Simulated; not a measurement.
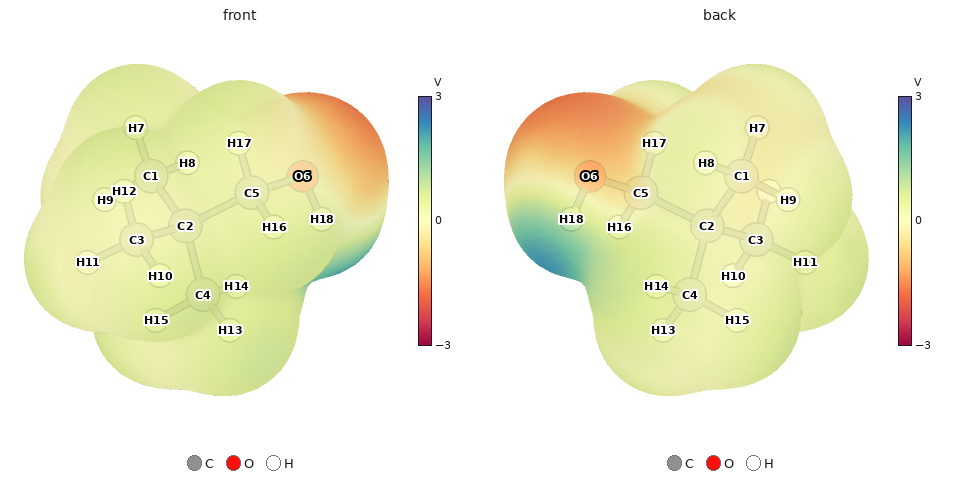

Figure. C$_{5}$H$_{12}$O (SMILES CC(C)(C)CO). The molecular electrostatic potential painted on the density surface at 0.002 e/bohr³, seen from the front and from behind; red is negative and blue positive.

Geometry: PBE0-D4/def2-TZVP.

These are results of RKS PBE0-D4/def2-TZVPP, not measurements.

Input

```
crystal:
  periodic: [false, false, false]
  atoms:
    - {symbol: C, position_ang: [-0.341712, -1.384150, 0.649448]}
    - {symbol: C, position_ang: [0.138037, -0.083255, 0.015936]}
    - {symbol: C, position_ang: [1.631694, 0.098452, 0.260304]}
    - {symbol: C, position_ang: [-0.135538, -0.104699, -1.485103]}
    - {symbol: C, position_ang: [-0.585912, 1.102083, 0.659703]}
    - {symbol: O, position_ang: [-1.989687, 1.074085, 0.523080]}
    - {symbol: H, position_ang: [-0.102474, -1.409817, 1.716368]}
    - {symbol: H, position_ang: [-1.423310, -1.490127, 0.546197]}
    - {symbol: H, position_ang: [0.136370, -2.246615, 0.177011]}
    - {symbol: H, position_ang: [2.001117, 1.021122, -0.197052]}
    - {symbol: H, position_ang: [2.197993, -0.734454, -0.164481]}
    - {symbol: H, position_ang: [1.853718, 0.140425, 1.330545]}
    - {symbol: H, position_ang: [0.162465, 0.837254, -1.956670]}
    - {symbol: H, position_ang: [-1.194080, -0.279407, -1.698869]}
    - {symbol: H, position_ang: [0.424103, -0.909334, -1.968869]}
    - {symbol: H, position_ang: [-0.173064, 2.038074, 0.254822]}
    - {symbol: H, position_ang: [-0.392502, 1.099901, 1.736394]}
    - {symbol: H, position_ang: [-2.207211, 1.230461, -0.398765]}
basis:
  gaussian: {orbitals: def2-TZVPP}
hamiltonian: {xc: pbe0, dispersion: d4}
output: {orbitals: {seedname: orbitals}}
```

Run with:

```sh
dft run in.yaml --threads 2 --pin off --events-out ev --progress --plain --max-ram 22528MiB --backend cuda --devices 0, --max-vram 18GiB
```

**Where is the surface potential most negative and most positive?**

The most negative region (about −1.6 V) lies over O6, the most positive (about +2.2 V) over H18. O6 is a likely acceptor of a hydrogen bond.

The PBE0-D4/def2-TZVPP single point behind this (18 atoms in its input) needed 2.4 s on one NVIDIA H100 GPU, with 2 threads of AMD EPYC 7R13. The host and GPU were shared with other jobs. The program was a development build.
